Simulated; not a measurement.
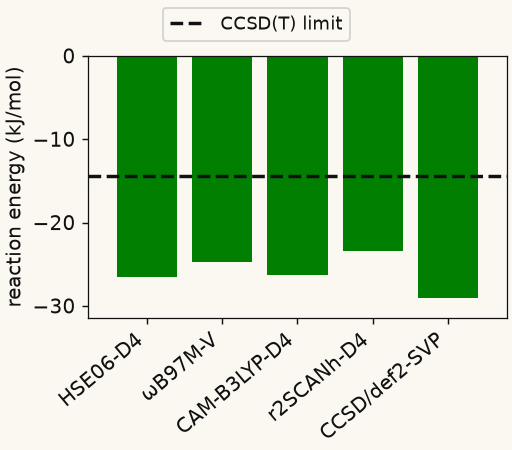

Electronic reaction energy of InN₂H₄Cl ([NH2][In]([NH2])[Cl]) + H₂ ([H][H]) → InNH₃Cl ([NH2][InH][Cl]) + NH₃ (N) (SMILES in brackets) at several levels (functionals in def2-TZVPP unless a basis is named), isolated molecules at PBE0-D4 triple-zeta geometries, minima by their frequencies, no zero-point or thermal terms. The line is frozen-core CCSD(T) at the basis limit (MP2 extrapolated from triple and quadruple zeta, plus CCSD(T) less MP2 in a smaller set). The distance of CCSD/def2-SVP to the limit includes basis error. Core potentials past Kr. The limit lies 4.2 kJ/mol from CCSD(T)/def2-TZVPP, so the line itself is uncertain by a part of that.

Q: What range do the values span, the line included?

A: From −29.1 kJ/mol (CCSD/def2-SVP) to −14.4 kJ/mol (CCSD(T) limit).

Q: Give the values.

A:
```
        level  kJ/mol  less CCSD(T) limit
     HSE06-D4   −26.5               −12.0
      ωB97M-V   −24.7               −10.2
 CAM-B3LYP-D4   −26.3               −11.8
   r2SCANh-D4   −23.5                −9.0
CCSD/def2-SVP   −29.1               −14.6
CCSD(T) limit   −14.4                 0.0
```

Known limits of this run: outer-core shells are correlated without core-valence functions, which makes the correlated values less sure; spin-orbit coupling is left out, and with In it can shift these values.
